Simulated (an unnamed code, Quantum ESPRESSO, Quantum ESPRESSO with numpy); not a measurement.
# Quantum ESPRESSO and the unnamed code on the carriers of CsCuCl2 (invented, started as alpha-NaFeO2), part 3 of 4

How far can the band-edge numbers of CsCuCl2 (invented, started as alpha-NaFeO2) be trusted? Compute them twice, with different programs.

Quantum ESPRESSO 7.5 and the unnamed code; DFT PBE, scalar-relativistic, plane waves, GBRV ultrasoft pseudopotentials (the session's first sound run).

So far. Step 2 (Ground state, Quantum ESPRESSO): At this level the gap is 1.26 eV on the k-mesh of the self-consistent run, which can miss the band edges.

### Step 4. Effective masses, Quantum ESPRESSO

Central differences along 13 directions give the curvature at each extremum. Two step lengths are used, which the caption names.

File bands.in:

```
 &control
  verbosity = 'high'
    calculation='bands',
    prefix='x',
    outdir='./tmp',
    pseudo_dir='./pseudo',
 /
 &system
  nbnd = 31
    ibrav=0,
    nat=4,
    ntyp=3,
    ecutwfc=45.0,
    ecutrho=270.0,
    occupations='fixed',
 /
 &electrons
  diago_full_acc = .true.
  diago_thr_init = 1.0d-9
    conv_thr=1.0d-12,
    mixing_beta=0.7,
    electron_maxstep=100,
 /
ATOMIC_SPECIES
 Cs    132.9055  Cs.upf
 Cu     63.5460  Cu.upf
 Cl     35.4500  Cl.upf
CELL_PARAMETERS angstrom
     2.064596503    1.191995347    7.234960367
    -2.064596503    1.191995347    7.234960367
     0.000000000   -2.383990694    7.234960367
ATOMIC_POSITIONS crystal
 Cs     0.000000000   0.000000000   0.000000000
 Cu     0.500000000   0.500000000   0.500000000
 Cl     0.223806600   0.223806600   0.223806600
 Cl     0.776193400   0.776193400   0.776193400
K_POINTS crystal
 159
   0.000000000  0.000000000  0.000000000 1
   0.002628726 -0.002628726  0.000000000 1
   0.001517696  0.001517696 -0.003035391 1
   0.009211838  0.009211838  0.009211838 1
   0.002931963 -0.000785617 -0.002146346 1
   0.000785617 -0.002931963  0.002146346 1
   0.008372543  0.004654963  0.006513753 1
  -0.004654963 -0.008372543 -0.006513753 1
      [... 151 more points cut here ...]
```

Run with:

```bash
> OMP_NUM_THREADS=1 mpirun -n 4 pw.x -nk 4 -in bands.in > bands.out
```

Numbers of over 12 decimals in the logs are rounded to 6 here.

What it wrote:

```text
[banner, memory and clock lines left out]
Program PWSCF v.7.5

     Atomic positions and unit cell read from directory:
     ./tmp/x.save/

     Message from routine setup:
     using ibrav=0 with symmetry is DISCOURAGED, use correct ibrav instead

     G-vector sticks info

     bravais-lattice index     =            0
     lattice parameter (alat)  =      14.3952  a.u.
     unit-cell volume          =     720.9311 (a.u.)^3
     number of atoms/cell      =            4
     number of atomic types    =            3
     number of electrons       =        42.00
     number of Kohn-Sham states=           31
     kinetic-energy cutoff     =      45.0000  Ry
     charge density cutoff     =     270.0000  Ry
     Exchange-correlation=  SLA  PW   PBX  PBC
                           (   1   4   3   4   0   0   0)

     celldm(1)=  14.395207  celldm(2)=   0.000000  celldm(3)=   0.000000
     celldm(4)=   0.000000  celldm(5)=   0.000000  celldm(6)=   0.000000

     crystal axes: (cart. coord. in units of alat)
               a(1) = (   0.271029   0.156479   0.949767 )
               a(2) = (  -0.271029   0.156479   0.949767 )
               a(3) = (   0.000000  -0.312958   0.949767 )

     reciprocal axes: (cart. coord. in units 2 pi/alat)
               b(1) = (  1.844819  1.065107  0.350963 )
               b(2) = ( -1.844819  1.065107  0.350963 )
               b(3) = (  0.000000 -2.130214  0.350963 )

     PseudoPot. # 1 for Cs read from file:
     ./pseudo/Cs.upf
     Pseudo is Ultrasoft + core correction, Zval =  9.0
     Using radial grid of  905 points,  6 beta functions with:
                l(1) =   0
                l(2) =   0
                l(3) =   1
                l(4) =   1
                l(5) =   2
                l(6) =   2
     Q(r) pseudized with  6 coefficients,  rinner =    1.500   1.500   1.500
                                                       1.500   1.500

     PseudoPot. # 2 for Cu read from file:
     ./pseudo/Cu.upf
     Pseudo is Ultrasoft + core correction, Zval = 19.0
     Using radial grid of  867 points,  6 beta functions with:
                l(1) =   0
                l(2) =   0
                l(3) =   1
                l(4) =   1
                l(5) =   2
                l(6) =   2
     Q(r) pseudized with  8 coefficients,  rinner =    1.150   1.150   1.150
                                                       1.150   1.150

     PseudoPot. # 3 for Cl read from file:
     ./pseudo/Cl.upf
     Pseudo is Ultrasoft + core correction, Zval =  7.0
     Using radial grid of  909 points,  6 beta functions with:
                l(1) =   0
                l(2) =   0
                l(3) =   1
                l(4) =   1
                l(5) =   2
                l(6) =   2
     Q(r) pseudized with  8 coefficients,  rinner =    1.300   1.300   1.300
                                                       1.300   1.300

     atomic species   valence    mass     pseudopotential
     Cs                9.00   132.90550     Cs( 1.00)
     Cu               19.00    63.54600     Cu( 1.00)
     Cl                7.00    35.45000     Cl( 1.00)

     12 Sym. Ops., with inversion, found

   Cartesian axes

     site n.     atom                  positions (alat units)
         1        Cs     tau(   1) = (   0.0000000   0.0000000   0.0000000  )
         2        Cu     tau(   2) = (   0.0000000   0.0000000   1.4246506  )
         3        Cl     tau(   3) = (   0.0000000   0.0000000   0.6376924  )
         4        Cl     tau(   4) = (   0.0000000  -0.0000000   2.2116089  )

   Crystallographic axes

     site n.     atom                  positions (cryst. coord.)
         1        Cs     tau(   1) = (  0.0000000  0.0000000  0.0000000  )
         2        Cu     tau(   2) = (  0.5000000  0.5000000  0.5000000  )
         3        Cl     tau(   3) = (  0.2238066  0.2238066  0.2238066  )
         4        Cl     tau(   4) = (  0.7761934  0.7761934  0.7761934  )

     number of k points=   159
                       cart. coord. in units 2pi/alat
        k(    1) = (   0.0000000   0.0000000   0.0000000), wk =   0.0125786
        k(    2) = (   0.0096990   0.0000000   0.0000000), wk =   0.0125786
        k(    3) = (   0.0000000   0.0096990   0.0000000), wk =   0.0125786
        k(    4) = (   0.0000000   0.0000000   0.0096990), wk =   0.0125786
        k(    5) = (   0.0068583   0.0068583   0.0000000), wk =   0.0125786
        k(    6) = (   0.0068583  -0.0068583  -0.0000000), wk =   0.0125786
        [...]

                       cryst. coord.
        k(    1) = (   0.0000000   0.0000000   0.0000000), wk =   0.0125786
        k(    2) = (   0.0026287  -0.0026287  -0.0000000), wk =   0.0125786
        k(    3) = (   0.0015177   0.0015177  -0.0030354), wk =   0.0125786
        k(    4) = (   0.0092118   0.0092118   0.0092118), wk =   0.0125786
        k(    5) = (   0.0029320  -0.0007856  -0.0021463), wk =   0.0125786
        k(    6) = (   0.0007856  -0.0029320   0.0021463), wk =   0.0125786
        [...]

     Dense  grid:    54101 G-vectors     FFT dimensions: (  75,  75,  75)

     Smooth grid:    29387 G-vectors     FFT dimensions: (  64,  64,  64)

     The potential is recalculated from file :
     ./tmp/x.save/charge-density

     negative rho (up, down):  2.932E-02 0.000E+00
     Starting wfcs are   34 randomized atomic wfcs

     Band Structure Calculation
     Davidson diagonalization with overlap

     Computing kpt #:     1  of    40 on this pool

     Computing kpt #:     2  of    40 on this pool

     Computing kpt #:     3  of    40 on this pool

     Computing kpt #:     4  of    40 on this pool

     Computing kpt #:     5  of    40 on this pool

     Computing kpt #:     6  of    40 on this pool

     Computing kpt #:     7  of    40 on this pool

     Computing kpt #:     8  of    40 on this pool

     Computing kpt #:     9  of    40 on this pool

     Computing kpt #:    10  of    40 on this pool

     Computing kpt #:    11  of    40 on this pool

     Computing kpt #:    12  of    40 on this pool

     Computing kpt #:    13  of    40 on this pool

     Computing kpt #:    14  of    40 on this pool

     Computing kpt #:    15  of    40 on this pool

     Computing kpt #:    16  of    40 on this pool

[...]
Computing kpt #:    33  of    40 on this pool

     Computing kpt #:    34  of    40 on this pool

     Computing kpt #:    35  of    40 on this pool

     Computing kpt #:    36  of    40 on this pool

     Computing kpt #:    37  of    40 on this pool

     Computing kpt #:    38  of    40 on this pool

     Computing kpt #:    39  of    40 on this pool

     Computing kpt #:    40  of    40 on this pool

     ethr =  1.00E-09,  avg # of iterations = 57.3

     End of band structure calculation

          k = 0.0000 0.0000 0.0000 (  3695 PWs)   bands (ev):

  -103.8108 -61.3170 -61.2418 -61.2418 -15.7272  -9.0845  -8.6535  -2.3649
    -2.0580  -2.0580   1.7671   2.7204   2.7204   3.5475   3.5475   3.9178
     5.7303   5.7303   5.8101   6.4139   6.4139   7.7192   9.3819  10.4312
    11.2169  11.2169  13.1057  13.1057  13.2343  13.2343  13.9684

          k = 0.0097 0.0000 0.0000 (  3693 PWs)   bands (ev):

  -103.8108 -61.3170 -61.2418 -61.2418 -15.7271  -9.0845  -8.6534  -2.3649
    -2.0583  -2.0580   1.7672   2.7203   2.7204   3.5470   3.5474   3.9176
     5.7303   5.7304   5.8102   6.4139   6.4139   7.7199   9.3823  10.4311
    11.2170  11.2173  13.1021  13.1052  13.2346  13.2353  13.9711

          k = 0.0000 0.0097 0.0000 (  3693 PWs)   bands (ev):

  -103.8108 -61.3170 -61.2418 -61.2418 -15.7271  -9.0845  -8.6534  -2.3649
    -2.0583  -2.0580   1.7672   2.7203   2.7204   3.5470   3.5474   3.9176
     5.7303   5.7304   5.8102   6.4138   6.4139   7.7199   9.3823  10.4311
    11.2170  11.2173  13.1021  13.1052  13.2345  13.2353  13.9711

          k = 0.0000 0.0000 0.0097 (  3695 PWs)   bands (ev):

  -103.8108 -61.3170 -61.2418 -61.2418 -15.7272  -9.0846  -8.6534  -2.3650
    -2.0580  -2.0580   1.7673   2.7204   2.7204   3.5474   3.5474   3.9173
     5.7303   5.7303   5.8101   6.4139   6.4139   7.7198   9.3817  10.4308
    11.2170  11.2170  13.0947  13.0947  13.2459  13.2459  13.9689

     [... levels at further points cut ...]
          k = 0.0560 1.0091-0.2315 (  3671 PWs)   bands (ev):

  -103.8108 -61.3170 -61.2418 -61.2418 -15.5749  -8.7772  -8.6696  -3.1828
    -2.4025  -2.3581   1.5865   1.8390   2.6200   3.0570   3.1748   3.4748
     5.7121   5.8209   5.8652   6.2636   6.3888   8.9127   9.7241  10.6992
    12.5110  12.5740  13.1836  13.7332  14.5417  14.8390  15.4561

     XML data file, pseudopotentials, collected wavefunctions
```

Numbers from this step:

```yaml
gap: 1.262 eV
least_direct_gap_at_the_extrema: 1.305 eV
```

Principal masses from central differences at 0.008 and 0.03 1/Å; none where several bands meet, where no mass tensor could be fitted or where the gap at the point is too small for a parabola; 0.04 and 0.08 1/Å away from Γ, extrapolated to zero step, since the plane-wave count jumps with k. Band extrema:

```tsv
band	point	k1	k2	k3	valleys in the zone	degeneracy	E - E_VBM (eV)	direct gap there (eV)	m1 (m_e)	m2 (m_e)	m3 (m_e)	DOS mass of one valley (m_e)	conductivity mass (m_e)	non-parabolicity (1/eV)
conduction	Γ	0	0	0	1	1	1.262	1.305	0.336	0.336	0.408	0.358	0.357	-
valence	T	-0.5	-0.5	-0.5	1	2	0	2.302	-	-	-	-	-	-
valence	L	0	0	-0.5	3	1	-0.0604	2.488	1.5	4.27	16.3	4.71	3.12	-
```

Cartesian directions of the cell. Directional masses, by row:

```tsv
band	point	branch from the edge	offset from the edge (eV)	m along 100 (m_e)	m along 010 (m_e)	m along 001 (m_e)	m along 110 (m_e)	m along 101 (m_e)	m along 011 (m_e)	m along 111 (m_e)
conduction	Γ	1	0	0.336	0.336	0.41	0.337	0.368	0.368	0.356
valence	T	1	0	3.75	3.75	6.85	3.72	5.79	3.2	6.76
valence	T	2	0	1.13	1.13	6.85	1.12	1.81	2.44	1.38
valence	L	1	0	1.5	8.3	5.73	2.53	2.38	4.32	2.67
```

The refined gap is 1.262 eV, within a few meV of the value on the ground-state mesh. Spin–orbit coupling is left out, and with these heavy atoms it can move the edges and change the masses.

### Step 5. Transport from the interpolated bands, Quantum ESPRESSO

Boltzmann transport with one relaxation time: doping only moves the chemical potential, and τ drops out of the Seebeck and Hall coefficients.

This step: DFT PBE, scalar-relativistic, plane waves, GBRV ultrasoft pseudopotentials (Quantum ESPRESSO with numpy post-processing).

Numbers from this step:

```yaml
hole_density_of_states_mass_at_300_k: 10.1 m_e, all valleys
electron_density_of_states_mass_at_300_k: 0.369 m_e, all valleys; rough where light
gap_used: 1.262 eV
```

Mean of the diagonal. The Seebeck coefficient by n-type doping:

```tsv
n-type doping (cm^-3)	300 K (μV/K)	600 K (μV/K)	900 K (μV/K)
1.0e17	-562	-652	-633
1.0e18	-365	-454	-505
3.0e18	-273	-360	-413
1.0e19	-178	-260	-311
3.0e19	-104	-174	-222
1.0e20	-51.3	-97	-135
3.0e20	-25.4	-50.7	-74.8
1.0e21	-11.9	-23.3	-34.9
```

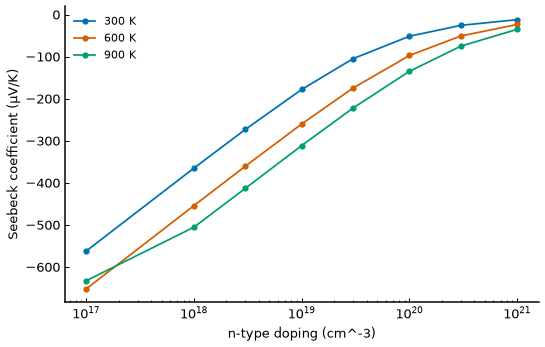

Seebeck coefficient against n-type doping.

Mean of the diagonal. Seebeck coefficient against p-type doping:

```tsv
p-type doping (cm^-3)	300 K (μV/K)	600 K (μV/K)	900 K (μV/K)
1.0e17	983	1048	-639
1.0e18	784	865	76.8
3.0e18	690	770	617
1.0e19	586	666	669
3.0e19	492	572	591
1.0e20	389	468	489
3.0e20	299	374	394
1.0e21	207	271	289
```

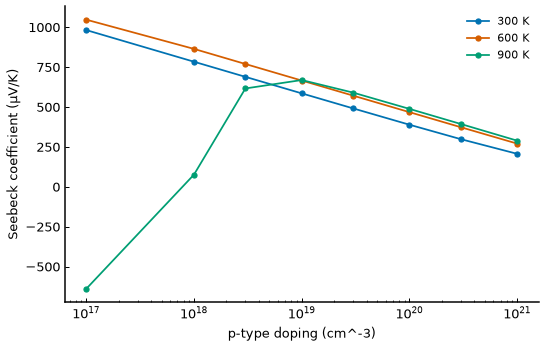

Seebeck coefficient, plotted against p-type doping.

The hot, lightly doped rows show conduction by both carriers. Its onset is set by the gap, which a semilocal level does not get right.

Settings: bands on 12×12×12 points, 1082 star functions (5 a point), sums on 88×88×88; no shift of the gap.

### Step 6. Deformation potentials, Quantum ESPRESSO

Levels of different cells share no zero. Differences between bands need none; single edges are taken against the potential at the nuclei and a deep semicore band.

Numbers from this step:

```
modulus for uniform scaling (Voigt)     : 28 GPa
conduction volume potential             : -4.057 eV, from the deepest semicore band
valence volume potential                : -1.393 eV, from the deepest semicore band
bulk modulus                            : 27.1 GPa
volume deformation potential of the gap : -2.664 eV, dE_gap/dlnV
pressure coefficient of the gap         : 88.5 meV/GPa
```

Central differences at +-0.01; hydro per unit volume strain; mean over a degenerate set; potential at the nuclei: smooth potential under a Gaussian of 0.2 Å, mean over atoms; neither reference gives absolute potentials. Deformation, by row:

```tsv
strain	band	point	kx (Å⁻¹)	ky (Å⁻¹)	kz (Å⁻¹)	dE/d(strain), from the electrostatic potential at the nuclei (eV)	the same from the deepest semicore band (eV)	lowest branch less the mean (eV)	highest branch less the mean (eV)
hydro	conduction	Γ	0	0	0	-3.673	-4.057	-	-
hydro	valence	T	0	0	-0.434	-1.009	-1.393	0	0
zz	conduction	Γ	0	0	0	-2.66	-5.67	-	-
zz	valence	T	0	0	-0.434	1.224	-1.786	0	0
```

One per cent more volume, by uniform scaling, moves the gap of 1.26 eV by -27 meV.

### Step 7. Bands over the whole zone, the unnamed code

This step: DFT PBE, scalar-relativistic, plane waves, PAW; PAW set soft_1 (unnamed code).

File input.yaml:

```yaml
crystal:
  lattice:
    - [2.0645965032, 1.1919953469, 7.234960367]
    - [-2.0645965032, 1.1919953469, 7.234960367]
    - [0.0, -2.3839906938, 7.234960367]
  atoms:
    - { symbol: Cs, position: [0.0, 0.0, 0.0] }
    - { symbol: Cu, position: [0.5, 0.5, 0.5] }
    - { symbol: Cl, position: [0.2237176863, 0.2237176863, 0.2237176863] }
    - { symbol: Cl, position: [0.7762823137, 0.7762823137, 0.7762823137] }
kpoints:
  mp_grid: { grid: [9, 9, 9] }
  band_path:
    path:
      - [[0.0, 0.0, 0.0], [0.5, 0.5, 0.5], [0.81523721, 0.18476279, 0.5]]
      - [[0.5, -0.18476279, 0.18476279], [0.5, 0.0, 0.0], [0.0, 0.0, 0.0], [0.3423814, -0.3423814, 0.0]]
      - [[0.6576186, 0.0, 0.3423814], [0.5, 0.0, 0.5], [0.0, 0.0, 0.0]]
    npoints: 8
hamiltonian:
  xc: pbe
  pseudopotentials: { kind: paw, paw: { folder: soft_1 } }
scf:
  occupations: { method: gaussian, width: 0.01 }
  n_extra_bands: 10
output:
  eigenvalues: true
  boltztrap: { nscf_kmesh: [12, 12, 12] }
checkpoint:
  read: start.run
  write: ck
  compress: false
  write_wavefunctions: false
  write_every: 100000
```

Run with:

```bash
> dft run input.yaml --threads 4 --pin off --max-ram 9216MiB --backend cpu --events-out ev --progress --plain --runs-dir out
```

What it wrote:

```text
Warning: checkpoint.read: basis.xc_grid differs: saved 2, current 1 (points along each axis for each point of the dense box; where the key is left out runs that use forces, runs that use the stress, dielectric runs by a finite field, finite-displacement phonons, runs of phonons.displacement_patterns under a GGA or a meta-GGA, phonons by method: dfpt, dielectric runs by the response, runs on support functions, runs on [...]
[...]
--- Band table (eV; the first three rows and the last of 85) ---
  k-point 0: bands = [... 17 lower, 5.7433, 5.8160, 6.4381, 6.4381, 7.7348, 9.3908, 10.4480, 11.2223, ... 6 higher]
  k-point 1: bands = [... 17 lower, 5.7793, 5.8464, 6.3978, 6.4214, 8.1345, 9.5880, 10.3381, 11.3505, ... 6 higher]
  k-point 2: bands = [... 17 lower, 5.8456, 5.8764, 6.2851, 6.3950, 8.8869, 9.6234, 10.4969, 11.8038, ... 6 higher]
  k-point 84: bands = [... 17 lower, 5.7805, 5.8434, 6.3803, 6.4445, 8.8187, 9.1150, 10.1708, 10.9327, ... 6 higher]
[key lines of the parts left out:]
SCF converged after 3 iterations
Free energy (F): -14458.886003 eV
Fermi energy:    7.107777 eV
```

It took 9.6 s on 4 threads; peak memory 0.57 GiB; 37 s of CPU time.

This step gave:

* free energy: -14458.8860 eV
* energy per atom: -3614.7215 eV
* volume per atom: 26.71 Å³/atom
* gap on the ground-state mesh: 1.254 eV
* direct gap on the ground-state mesh: 1.297 eV

The electronic bands at the labelled points (eV, zero at the Fermi level of the run; v1 is the highest filled band, c1 the lowest empty one):

```tsv
point	v4	v3	v2	v1	c1	c2	c3	c4
Γ	-1.36	-1.29	-0.67	-0.67	0.63	2.28	3.34	4.12
T	-1.36	-1.29	-0.63	-0.63	1.67	1.76	2.77	4.21
H2	-1.20	-1.19	-0.85	-0.81	2.91	3.47	3.72	4.83
jump to H0	-1.20	-1.19	-0.85	-0.81	2.91	3.47	3.72	4.83
L	-1.28	-1.23	-0.82	-0.69	1.78	2.67	3.54	5.44
Γ	-1.36	-1.29	-0.67	-0.67	0.63	2.28	3.34	4.12
S0	-1.20	-1.19	-0.86	-0.81	2.90	3.54	3.67	4.92
jump to S2	-1.20	-1.19	-0.86	-0.81	2.90	3.54	3.67	4.92
F	-1.28	-1.23	-0.89	-0.74	1.77	2.36	4.25	4.85
Γ	-1.36	-1.29	-0.67	-0.67	0.63	2.28	3.34	4.12
```

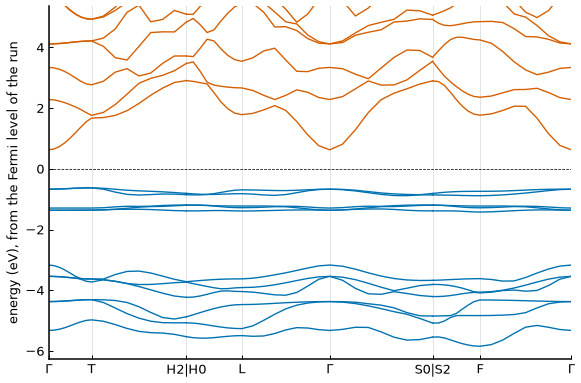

Electronic bands along the path; lines of filled and empty bands in two colours.

On this path the gap is indirect, 1.25 eV, with the valence top at T and the conduction bottom at Γ. The least direct gap is 1.30 eV.

[end of part 3 of 4]

[Launcher and loader lines and one remark on files are left out of these logs.]

[Logs are printed without paths, hosts, clocks, repeated set-up lines and the standing remarks that a program may print on its own settings, such as how far it seeks lower states.]

[Hosts, paths, dates, database ids (printed as entryN), source tags and the programs' standing remarks are cut or masked in the printed files.]
